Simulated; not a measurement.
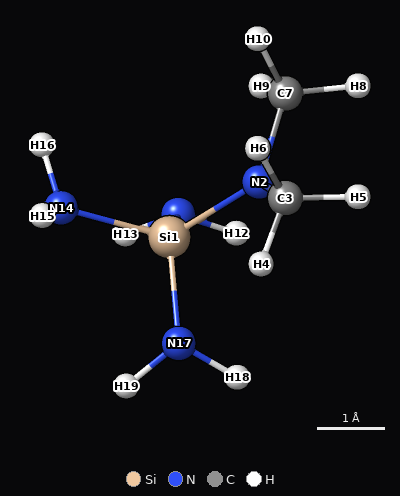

The input geometry (ball-and-stick view, seen at a tilt; atoms are numbered from 1 in the order of the input). Bond lengths as drawn: C–H 1.10 to 1.11 Å, C–N 1.48 Å, H–N 1.04 Å and N–Si 1.73 to 1.74 Å.

# Molecular dynamics, with input and output: C2H12N4Si (part 1 of 3)

System: C2H12N4Si.
Method: RKS CAM-B3LYP-D4/STO-3G.

It belongs to a series of runs on one base structure; here: dynamics from the start. Figures and captions count atoms from 1; the log counts them from 0 in places.

Input file
```yaml
crystal:
  periodic: [false, false, false]
  atoms:
    - { symbol: Si, position_ang: [0.021579, -0.014544, 0.008767] }
    - { symbol: "N", position_ang: [0.080653, -0.204842, 1.731215] }
    - { symbol: C, position_ang: [-1.144715, -0.523167, 2.491995] }
    - { symbol: H, position_ang: [-1.862043, -1.013047, 1.815264] }
    - { symbol: H, position_ang: [-0.925329, -1.210575, 3.328421] }
    - { symbol: H, position_ang: [-1.629552, 0.375025, 2.923829] }
    - { symbol: C, position_ang: [1.098963, 0.507362, 2.529484] }
    - { symbol: H, position_ang: [1.454726, -0.117915, 3.367795] }
    - { symbol: H, position_ang: [1.955522, 0.741247, 1.878325] }
    - { symbol: H, position_ang: [0.721368, 1.45479, 2.96328] }
    - { symbol: "N", position_ang: [1.690244, 0.011794, -0.456584] }
    - { symbol: H, position_ang: [2.267734, -0.809695, -0.202098] }
    - { symbol: H, position_ang: [1.889804, 0.257206, -1.443082] }
    - { symbol: "N", position_ang: [-0.626462, 1.412374, -0.735896] }
    - { symbol: H, position_ang: [-1.633156, 1.593035, -0.56243] }
    - { symbol: H, position_ang: [-0.112667, 2.292624, -0.542713] }
    - { symbol: "N", position_ang: [-1.064813, -1.263539, -0.500468] }
    - { symbol: H, position_ang: [-0.824881, -2.237466, -0.241794] }
    - { symbol: H, position_ang: [-1.351172, -1.250667, -1.495811] }
basis:
  gaussian: { orbitals: STO-3G }
hamiltonian:
  xc: cam_b3lyp
  dispersion: d4
md:
  timestep: 0.5
  n_steps: 100
  ensemble: nvt_langevin
  temperature: 700.0
  initial_velocities: maxwell_boltzmann
  seed: 67669
  friction: 0.02
```

Run on 1 thread of Intel Xeon (Granite Rapids), 32 GiB of memory available, shared host.

Run as:
```bash
dft run input.yaml --threads 1 --pin off --max-ram 2048MiB --backend cpu --events-out ev --progress --plain --runs-dir out
```

Log
```
Engine: dft, x86_64-unknown-linux-gnu
Functional definition: CAM-B3LYP
  parameter alpha = 0.19
  parameter beta = 0.46
  parameter omega = 0.33/bohr
  parameter ac = 0.81
  exchange = (1 - alpha - beta)*b88_x + beta*b88_x_sr(omega) + alpha*exact_x + beta*exact_x_lr(omega)
  correlation = (1 - ac)*vwn5_c + ac*lyp_c
755 factors; integrals over basis functions are off by at most 1.3e-5 eV
303 factors; integrals over basis functions are off by at most 6.4e-7 eV
mean field evaluation 1: about -15904.4859 eV, gradient 3.2e1 eV
mean field evaluation 2: about -15906.5777 eV, gradient 1.9e1 eV
mean field evaluation 4: about -15907.5969 eV, gradient 4.7e-1 eV
mean field evaluation 8: about -15907.5189 eV, gradient 5.4e-3 eV
mean field -15907.51893719 eV, -584.5905384381 hartree, gradient 5.0e-5 eV, S^2 0.000000; 0 other end points of the search recorded, 0 dependent functions left out
the calculation of the forces begins
reference -15907.51906319 eV, -584.5905430685 hartree; 33, 33 occupied and 18, 18 virtual orbitals, 755 factors
md step     0: t =     0.00 fs  T =   663.2 K  F+E_penalty+E_count = -15907.93309745 eV  E_kin = 1.628676 eV  (21 SCF iters)
these checks for a lower state are left out or cut short: starts, cluster_reference, orbital_swaps, neighbouring_geometries, increment
755 factors; integrals over basis functions are off by at most 1.3e-5 eV
303 factors; integrals over basis functions are off by at most 6.5e-7 eV
mean field evaluation 16: about -15907.4540 eV, gradient 1.9e-1 eV
mean field -15907.45419537 eV, -584.5881592201 hartree, gradient 1.6e-5 eV, S^2 0.000000; 0 other end points of the search recorded, 0 dependent functions left out
the calculation of the forces begins
reference -15907.45432123 eV, -584.5881638455 hartree; 33, 33 occupied and 18, 18 virtual orbitals, 755 factors
md step     1: t =     0.50 fs  T =   631.7 K  F+E_penalty+E_count = -15907.86869117 eV  E_kin = 1.551494 eV  (24 SCF iters, 3 dispersion substeps)
[... from here on the SCF iterations and repeated set-up lines of each step are left out, up to the last step ...]
md step     2: t =     1.00 fs  T =   607.7 K  F+E_penalty+E_count = -15907.70271255 eV  E_kin = 1.492543 eV  (24 SCF iters, 3 dispersion substeps)
md step     3: t =     1.50 fs  T =   560.0 K  F+E_penalty+E_count = -15907.50801053 eV  E_kin = 1.375359 eV  (24 SCF iters, 3 dispersion substeps)
md step     4: t =     2.00 fs  T =   477.4 K  F+E_penalty+E_count = -15907.37975544 eV  E_kin = 1.172529 eV  (24 SCF iters, 3 dispersion substeps)
md step     5: t =     2.50 fs  T =   443.2 K  F+E_penalty+E_count = -15907.36270454 eV  E_kin = 1.088569 eV  (25 SCF iters, 3 dispersion substeps)
md step     6: t =     3.00 fs  T =   474.9 K  F+E_penalty+E_count = -15907.42263441 eV  E_kin = 1.166387 eV  (25 SCF iters, 3 dispersion substeps)
md step     7: t =     3.50 fs  T =   493.2 K  F+E_penalty+E_count = -15907.48557641 eV  E_kin = 1.211185 eV  (25 SCF iters, 3 dispersion substeps)
md step     8: t =     4.00 fs  T =   495.3 K  F+E_penalty+E_count = -15907.49713015 eV  E_kin = 1.216320 eV  (25 SCF iters, 3 dispersion substeps)
md step     9: t =     4.50 fs  T =   516.5 K  F+E_penalty+E_count = -15907.44554244 eV  E_kin = 1.268436 eV  (25 SCF iters, 3 dispersion substeps)
md step    10: t =     5.00 fs  T =   442.2 K  F+E_penalty+E_count = -15907.35231938 eV  E_kin = 1.086037 eV  (25 SCF iters, 3 dispersion substeps)
md step    11: t =     5.50 fs  T =   393.2 K  F+E_penalty+E_count = -15907.25506435 eV  E_kin = 0.965579 eV  (25 SCF iters, 3 dispersion substeps)
md step    12: t =     6.00 fs  T =   394.3 K  F+E_penalty+E_count = -15907.19921933 eV  E_kin = 0.968495 eV  (25 SCF iters, 3 dispersion substeps)
md step    13: t =     6.50 fs  T =   404.3 K  F+E_penalty+E_count = -15907.20112965 eV  E_kin = 0.993054 eV  (27 SCF iters, 3 dispersion substeps)
md step    14: t =     7.00 fs  T =   442.2 K  F+E_penalty+E_count = -15907.25026728 eV  E_kin = 1.085936 eV  (27 SCF iters, 3 dispersion substeps)
md step    15: t =     7.50 fs  T =   472.0 K  F+E_penalty+E_count = -15907.31725203 eV  E_kin = 1.159161 eV  (26 SCF iters, 3 dispersion substeps)
md step    16: t =     8.00 fs  T =   497.1 K  F+E_penalty+E_count = -15907.38235100 eV  E_kin = 1.220864 eV  (22 SCF iters, 3 dispersion substeps)
md step    17: t =     8.50 fs  T =   542.0 K  F+E_penalty+E_count = -15907.43283325 eV  E_kin = 1.331224 eV  (26 SCF iters, 3 dispersion substeps)
md step    18: t =     9.00 fs  T =   559.0 K  F+E_penalty+E_count = -15907.44090863 eV  E_kin = 1.372874 eV  (26 SCF iters, 3 dispersion substeps)
md step    19: t =     9.50 fs  T =   515.2 K  F+E_penalty+E_count = -15907.39742252 eV  E_kin = 1.265267 eV  (26 SCF iters, 3 dispersion substeps)
md step    20: t =    10.00 fs  T =   507.5 K  F+E_penalty+E_count = -15907.33518045 eV  E_kin = 1.246342 eV  (26 SCF iters, 3 dispersion substeps)
md step    21: t =    10.50 fs  T =   493.7 K  F+E_penalty+E_count = -15907.29058121 eV  E_kin = 1.212415 eV  (26 SCF iters, 3 dispersion substeps)
md step    22: t =    11.00 fs  T =   493.0 K  F+E_penalty+E_count = -15907.29802738 eV  E_kin = 1.210823 eV  (26 SCF iters, 3 dispersion substeps)
md step    23: t =    11.50 fs  T =   522.8 K  F+E_penalty+E_count = -15907.34778825 eV  E_kin = 1.283976 eV  (26 SCF iters, 3 dispersion substeps)
md step    24: t =    12.00 fs  T =   513.3 K  F+E_penalty+E_count = -15907.39112605 eV  E_kin = 1.260594 eV  (26 SCF iters, 3 dispersion substeps)
md step    25: t =    12.50 fs  T =   543.0 K  F+E_penalty+E_count = -15907.39095822 eV  E_kin = 1.333658 eV  (26 SCF iters, 3 dispersion substeps)
md step    26: t =    13.00 fs  T =   530.3 K  F+E_penalty+E_count = -15907.33148387 eV  E_kin = 1.302288 eV  (26 SCF iters, 3 dispersion substeps)
md step    27: t =    13.50 fs  T =   464.3 K  F+E_penalty+E_count = -15907.23245142 eV  E_kin = 1.140415 eV  (26 SCF iters, 3 dispersion substeps)
md step    28: t =    14.00 fs  T =   436.3 K  F+E_penalty+E_count = -15907.13638340 eV  E_kin = 1.071589 eV  (26 SCF iters, 3 dispersion substeps)
md step    29: t =    14.50 fs  T =   404.5 K  F+E_penalty+E_count = -15907.07596728 eV  E_kin = 0.993410 eV  (26 SCF iters, 3 dispersion substeps)
md step    30: t =    15.00 fs  T =   410.8 K  F+E_penalty+E_count = -15907.07119224 eV  E_kin = 1.008908 eV  (26 SCF iters, 3 dispersion substeps)
md step    31: t =    15.50 fs  T =   427.6 K  F+E_penalty+E_count = -15907.11722836 eV  E_kin = 1.050132 eV  (26 SCF iters, 3 dispersion substeps)
md step    32: t =    16.00 fs  T =   485.9 K  F+E_penalty+E_count = -15907.17740218 eV  E_kin = 1.193265 eV  (26 SCF iters, 3 dispersion substeps)
md step    33: t =    16.50 fs  T =   505.4 K  F+E_penalty+E_count = -15907.20536986 eV  E_kin = 1.241219 eV  (23 SCF iters, 3 dispersion substeps)
md step    34: t =    17.00 fs  T =   528.5 K  F+E_penalty+E_count = -15907.17826179 eV  E_kin = 1.298049 eV  (26 SCF iters, 3 dispersion substeps)
md step    35: t =    17.50 fs  T =   491.9 K  F+E_penalty+E_count = -15907.08869356 eV  E_kin = 1.208105 eV  (27 SCF iters, 3 dispersion substeps)
md step    36: t =    18.00 fs  T =   467.7 K  F+E_penalty+E_count = -15906.94430188 eV  E_kin = 1.148649 eV  (26 SCF iters, 3 dispersion substeps)
md step    37: t =    18.50 fs  T =   409.9 K  F+E_penalty+E_count = -15906.79818816 eV  E_kin = 1.006778 eV  (27 SCF iters, 3 dispersion substeps)
md step    38: t =    19.00 fs  T =   409.2 K  F+E_penalty+E_count = -15906.70886404 eV  E_kin = 1.004969 eV  (26 SCF iters, 3 dispersion substeps)
md step    39: t =    19.50 fs  T =   414.1 K  F+E_penalty+E_count = -15906.71083707 eV  E_kin = 1.017010 eV  (26 SCF iters, 3 dispersion substeps)
md step    40: t =    20.00 fs  T =   435.4 K  F+E_penalty+E_count = -15906.79520014 eV  E_kin = 1.069344 eV  (26 SCF iters, 3 dispersion substeps)
md step    41: t =    20.50 fs  T =   476.9 K  F+E_penalty+E_count = -15906.89537069 eV  E_kin = 1.171227 eV  (26 SCF iters, 3 dispersion substeps)
md step    42: t =    21.00 fs  T =   476.0 K  F+E_penalty+E_count = -15906.96179423 eV  E_kin = 1.168971 eV  (27 SCF iters, 3 dispersion substeps)
md step    43: t =    21.50 fs  T =   477.6 K  F+E_penalty+E_count = -15906.96244969 eV  E_kin = 1.172945 eV  (26 SCF iters, 3 dispersion substeps)
md step    44: t =    22.00 fs  T =   451.4 K  F+E_penalty+E_count = -15906.88969665 eV  E_kin = 1.108732 eV  (27 SCF iters, 3 dispersion substeps)
md step    45: t =    22.50 fs  T =   402.2 K  F+E_penalty+E_count = -15906.77326153 eV  E_kin = 0.987753 eV  (27 SCF iters, 3 dispersion substeps)
md step    46: t =    23.00 fs  T =   333.9 K  F+E_penalty+E_count = -15906.68109047 eV  E_kin = 0.819951 eV  (27 SCF iters, 3 dispersion substeps)
md step    47: t =    23.50 fs  T =   327.1 K  F+E_penalty+E_count = -15906.66878371 eV  E_kin = 0.803286 eV  (27 SCF iters, 3 dispersion substeps)
md step    48: t =    24.00 fs  T =   376.4 K  F+E_penalty+E_count = -15906.74957191 eV  E_kin = 0.924539 eV  (27 SCF iters, 3 dispersion substeps)
md step    49: t =    24.50 fs  T =   459.9 K  F+E_penalty+E_count = -15906.90601800 eV  E_kin = 1.129577 eV  (26 SCF iters, 3 dispersion substeps)
md step    50: t =    25.00 fs  T =   532.7 K  F+E_penalty+E_count = -15907.07961160 eV  E_kin = 1.308163 eV  (26 SCF iters, 3 dispersion substeps)
md step    51: t =    25.50 fs  T =   560.5 K  F+E_penalty+E_count = -15907.20603638 eV  E_kin = 1.376450 eV  (23 SCF iters, 3 dispersion substeps)
md step    52: t =    26.00 fs  T =   619.4 K  F+E_penalty+E_count = -15907.22800558 eV  E_kin = 1.521222 eV  (26 SCF iters, 3 dispersion substeps)
md step    53: t =    26.50 fs  T =   583.7 K  F+E_penalty+E_count = -15907.12622155 eV  E_kin = 1.433619 eV  (25 SCF iters, 3 dispersion substeps)
md step    54: t =    27.00 fs  T =   511.6 K  F+E_penalty+E_count = -15906.97927283 eV  E_kin = 1.256338 eV  (26 SCF iters, 3 dispersion substeps)
md step    55: t =    27.50 fs  T =   454.9 K  F+E_penalty+E_count = -15906.89692330 eV  E_kin = 1.117209 eV  (26 SCF iters, 3 dispersion substeps)
md step    56: t =    28.00 fs  T =   456.1 K  F+E_penalty+E_count = -15906.94115884 eV  E_kin = 1.120197 eV  (27 SCF iters, 3 dispersion substeps)
md step    57: t =    28.50 fs  T =   520.9 K  F+E_penalty+E_count = -15907.07416490 eV  E_kin = 1.279245 eV  (26 SCF iters, 3 dispersion substeps)
md step    58: t =    29.00 fs  T =   592.8 K  F+E_penalty+E_count = -15907.19620476 eV  E_kin = 1.455826 eV  (26 SCF iters, 3 dispersion substeps)
md step    59: t =    29.50 fs  T =   622.6 K  F+E_penalty+E_count = -15907.23622287 eV  E_kin = 1.529038 eV  (26 SCF iters, 3 dispersion substeps)
md step    60: t =    30.00 fs  T =   586.9 K  F+E_penalty+E_count = -15907.19579435 eV  E_kin = 1.441351 eV  (26 SCF iters, 3 dispersion substeps)
md step    61: t =    30.50 fs  T =   566.9 K  F+E_penalty+E_count = -15907.09890666 eV  E_kin = 1.392294 eV  (26 SCF iters, 3 dispersion substeps)
md step    62: t =    31.00 fs  T =   538.8 K  F+E_penalty+E_count = -15906.96715097 eV  E_kin = 1.323370 eV  (26 SCF iters, 3 dispersion substeps)
md step    63: t =    31.50 fs  T =   488.1 K  F+E_penalty+E_count = -15906.83894238 eV  E_kin = 1.198780 eV  (26 SCF iters, 3 dispersion substeps)
md step    64: t =    32.00 fs  T =   498.4 K  F+E_penalty+E_count = -15906.75915031 eV  E_kin = 1.223992 eV  (26 SCF iters, 3 dispersion substeps)
md step    65: t =    32.50 fs  T =   453.0 K  F+E_penalty+E_count = -15906.72942012 eV  E_kin = 1.112540 eV  (26 SCF iters, 3 dispersion substeps)
md step    66: t =    33.00 fs  T =   439.1 K  F+E_penalty+E_count = -15906.74908489 eV  E_kin = 1.078337 eV  (26 SCF iters, 3 dispersion substeps)
md step    67: t =    33.50 fs  T =   493.3 K  F+E_penalty+E_count = -15906.81725239 eV  E_kin = 1.211615 eV  (26 SCF iters, 3 dispersion substeps)
md step    68: t =    34.00 fs  T =   539.8 K  F+E_penalty+E_count = -15906.87187673 eV  E_kin = 1.325647 eV  (26 SCF iters, 3 dispersion substeps)
md step    69: t =    34.50 fs  T =   537.9 K  F+E_penalty+E_count = -15906.85405934 eV  E_kin = 1.321127 eV  (22 SCF iters, 3 dispersion substeps)
md step    70: t =    35.00 fs  T =   488.1 K  F+E_penalty+E_count = -15906.75890907 eV  E_kin = 1.198758 eV  (25 SCF iters, 3 dispersion substeps)
md step    71: t =    35.50 fs  T =   434.9 K  F+E_penalty+E_count = -15906.61916222 eV  E_kin = 1.068134 eV  (26 SCF iters, 3 dispersion substeps)
md step    72: t =    36.00 fs  T =   418.5 K  F+E_penalty+E_count = -15906.51271857 eV  E_kin = 1.027917 eV  (26 SCF iters, 3 dispersion substeps)
md step    73: t =    36.50 fs  T =   412.9 K  F+E_penalty+E_count = -15906.51856924 eV  E_kin = 1.014139 eV  (26 SCF iters, 3 dispersion substeps)
md step    74: t =    37.00 fs  T =   466.2 K  F+E_penalty+E_count = -15906.61581757 eV  E_kin = 1.144921 eV  (26 SCF iters, 3 dispersion substeps)
md step    75: t =    37.50 fs  T =   528.9 K  F+E_penalty+E_count = -15906.71903598 eV  E_kin = 1.298870 eV  (26 SCF iters, 3 dispersion substeps)
md step    76: t =    38.00 fs  T =   585.6 K  F+E_penalty+E_count = -15906.76989126 eV  E_kin = 1.438291 eV  (26 SCF iters, 3 dispersion substeps)
md step    77: t =    38.50 fs  T =   570.1 K  F+E_penalty+E_count = -15906.74732221 eV  E_kin = 1.400164 eV  (26 SCF iters, 3 dispersion substeps)
md step    78: t =    39.00 fs  T =   566.2 K  F+E_penalty+E_count = -15906.66549751 eV  E_kin = 1.390603 eV  (26 SCF iters, 3 dispersion substeps)
md step    79: t =    39.50 fs  T =   557.0 K  F+E_penalty+E_count = -15906.58120557 eV  E_kin = 1.367878 eV  (26 SCF iters, 3 dispersion substeps)
md step    80: t =    40.00 fs  T =   582.1 K  F+E_penalty+E_count = -15906.53871093 eV  E_kin = 1.429694 eV  (26 SCF iters, 3 dispersion substeps)
md step    81: t =    40.50 fs  T =   638.9 K  F+E_penalty+E_count = -15906.56003861 eV  E_kin = 1.569046 eV  (26 SCF iters, 3 dispersion substeps)
md step    82: t =    41.00 fs  T =   703.2 K  F+E_penalty+E_count = -15906.65191210 eV  E_kin = 1.726960 eV  (26 SCF iters, 3 dispersion substeps)
md step    83: t =    41.50 fs  T =   736.9 K  F+E_penalty+E_count = -15906.77786967 eV  E_kin = 1.809870 eV  (25 SCF iters, 3 dispersion substeps)
md step    84: t =    42.00 fs  T =   772.9 K  F+E_penalty+E_count = -15906.88733533 eV  E_kin = 1.898136 eV  (25 SCF iters, 3 dispersion substeps)
md step    85: t =    42.50 fs  T =   794.7 K  F+E_penalty+E_count = -15906.93152287 eV  E_kin = 1.951638 eV  (24 SCF iters, 3 dispersion substeps)
md step    86: t =    43.00 fs  T =   791.2 K  F+E_penalty+E_count = -15906.88947449 eV  E_kin = 1.943237 eV  (24 SCF iters, 3 dispersion substeps)
md step    87: t =    43.50 fs  T =   791.3 K  F+E_penalty+E_count = -15906.78495653 eV  E_kin = 1.943508 eV  (22 SCF iters, 3 dispersion substeps)
md step    88: t =    44.00 fs  T =   742.0 K  F+E_penalty+E_count = -15906.66971029 eV  E_kin = 1.822229 eV  (24 SCF iters, 3 dispersion substeps)
md step    89: t =    44.50 fs  T =   724.8 K  F+E_penalty+E_count = -15906.57549051 eV  E_kin = 1.780161 eV  (25 SCF iters, 3 dispersion substeps)
md step    90: t =    45.00 fs  T =   739.3 K  F+E_penalty+E_count = -15906.53371330 eV  E_kin = 1.815745 eV  (26 SCF iters, 3 dispersion substeps)
md step    91: t =    45.50 fs  T =   750.7 K  F+E_penalty+E_count = -15906.56954049 eV  E_kin = 1.843590 eV  (26 SCF iters, 3 dispersion substeps)
md step    92: t =    46.00 fs  T =   752.8 K  F+E_penalty+E_count = -15906.62949371 eV  E_kin = 1.848927 eV  (25 SCF iters, 3 dispersion substeps)
md step    93: t =    46.50 fs  T =   722.0 K  F+E_penalty+E_count = -15906.64976796 eV  E_kin = 1.773070 eV  (25 SCF iters, 3 dispersion substeps)
md step    94: t =    47.00 fs  T =   727.0 K  F+E_penalty+E_count = -15906.61087040 eV  E_kin = 1.785506 eV  (25 SCF iters, 3 dispersion substeps)
md step    95: t =    47.50 fs  T =   700.9 K  F+E_penalty+E_count = -15906.52550859 eV  E_kin = 1.721310 eV  (26 SCF iters, 3 dispersion substeps)
md step    96: t =    48.00 fs  T =   715.9 K  F+E_penalty+E_count = -15906.41924555 eV  E_kin = 1.758155 eV  (26 SCF iters, 3 dispersion substeps)
md step    97: t =    48.50 fs  T =   646.0 K  F+E_penalty+E_count = -15906.31091704 eV  E_kin = 1.586648 eV  (26 SCF iters, 3 dispersion substeps)
md step    98: t =    49.00 fs  T =   613.7 K  F+E_penalty+E_count = -15906.23215162 eV  E_kin = 1.507154 eV  (26 SCF iters, 3 dispersion substeps)
md step    99: t =    49.50 fs  T =   632.9 K  F+E_penalty+E_count = -15906.20154129 eV  E_kin = 1.554483 eV  (26 SCF iters, 3 dispersion substeps)
these checks for a lower state are left out or cut short: starts, cluster_reference, orbital_swaps, neighbouring_geometries, increment
756 factors; integrals over basis functions are off by at most 2.4e-5 eV
303 factors; integrals over basis functions are off by at most 6.1e-7 eV
mean field -15905.81140850 eV, -584.5277879161 hartree, gradient 1.9e-5 eV, S^2 0.000000; 0 other end points of the search recorded, 0 dependent functions left out
the calculation of the forces begins
reference -15905.81153604 eV, -584.5277926033 hartree; 33, 33 occupied and 18, 18 virtual orbitals, 756 factors
756 factors; integrals over basis functions are off by at most 2.4e-5 eV
303 factors; integrals over basis functions are off by at most 6.1e-7 eV
mean field evaluation 800: about -15905.8114 eV, gradient 9.5e-5 eV
mean field -15905.81140850 eV, -584.5277879161 hartree, gradient 1.9e-5 eV, S^2 0.000000; 1 other end points of the search recorded, 0 dependent functions left out
the calculation of the forces begins
reference -15905.81153604 eV, -584.5277926033 hartree; 33, 33 occupied and 18, 18 virtual orbitals, 756 factors
md step   100: t =    50.00 fs  T =   634.2 K  F+E_penalty+E_count = -15906.22416036 eV  E_kin = 1.557475 eV  (23 SCF iters, 3 dispersion substeps)
```

The CAM-B3LYP-D4/STO-3G dynamics run behind this (19 atoms in its input) took 7.3 min (wall time) on one thread of Intel Xeon 6975P-C (Granite Rapids). The machine was shared, so the time is rough. The program was a development build.
